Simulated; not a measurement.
## 2H-WSSe bilayer, AA: gap against applied field, fitted and tested on a withheld row

System: 2H-WSSe bilayer, AA, 2 Se, 2 W and 2 S in the cell. Cell as run: a = 3.219, b = 3.219, c = 28.097 Å, angles 90.0, 90.0, 120.0°, 6 atoms. From the study “2H-WSSe bilayer (AA) in a perpendicular field”.

Method: plane-wave DFT, PBE-D3(BJ), built-in PAW (set soft_1); response to a field along the normal, atoms held; PAW set soft_1. The program's warnings: xc potential rough in thin density. Semilocal functionals give gaps that are too small, and excitons are not included. The field series itself is without spin-orbit coupling.

The smaller of the gaps on the path and on the k-mesh, counted as 0 under 0.03 eV.

The table, with one value held back:

| applied field (V/Å) | gap (eV) |
| --- | --- |
| -0.05 | 1.1609 |
| 0 | 1.0938 |
| 0.05 | ? |
| 0.1 | 0.9585 |
| 0.2 | 0.8230 |
| 0.3 | 0.6880 |

**Question.** Fit the rows given and predict the gap at applied field = 0.05 V/Å.

**Law.** A field shifts band edges to first order where they sit on different layers and to second order through mixing, so the gap is fitted as a parabola in the field. In symbols, E_g = c0 + c1 F + c2 F², with gap in eV.

**Fit.** Least squares on 5 rows gives c0 = 1.09356, c1 = -1.35071 and c2 = -0.0049088.

| applied field (V/Å) | computed | fit | computed − fit |
| --- | --- | --- | --- |
| -0.05 | 1.1609 | 1.16108 | -0.00018 |
| 0 | 1.0938 | 1.09356 | 0.00024 |
| 0.1 | 0.9585 | 0.95844 | 0.00006 |
| 0.2 | 0.8230 | 0.82322 | -0.00022 |
| 0.3 | 0.6880 | 0.68791 | 0.00009 |

The linear term is -1.35 eV per V/Å and the quadratic one -0.00491 eV per (V/Å)².

**Prediction.** At applied field = 0.05 V/Å the law predicts 1.02601 eV. The computed value is 1.0263 eV, 0.00029 above the prediction (under 0.1 % of it). The row lies between fitted rows, so this is an interpolation. The miss is 1.6 times the rms residual of the fit, 0.00017.

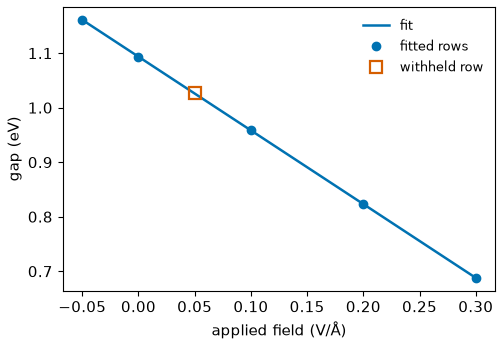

The rows, the fitted law and the withheld row.

Measured cost of this study's runs, whether or not they are used above (PBE-D3(BJ), WSeS, 6 atoms, k-mesh 18×18×1, cutoff 420 eV), all on 4 threads of Intel Xeon Platinum 8259CL at 2.50GHz (Skylake/Cascade Lake), shared host:

| run | runs | wall time |
| --- | --- | --- |
| SCF, bands and DOS | 2 | 59 s each |
| SCF and bands | 4 | 29 to 31 s each |

[Hosts, paths, dates, database ids (printed as entryN), source tags and the programs' standing remarks are cut or masked in the printed files.]

[Maps of the electrostatic potential energy from the program leave out the sawtooth potential of an applied field or a dipole correction, so their vacuum need not be flat; planar profiles and work functions include it.]
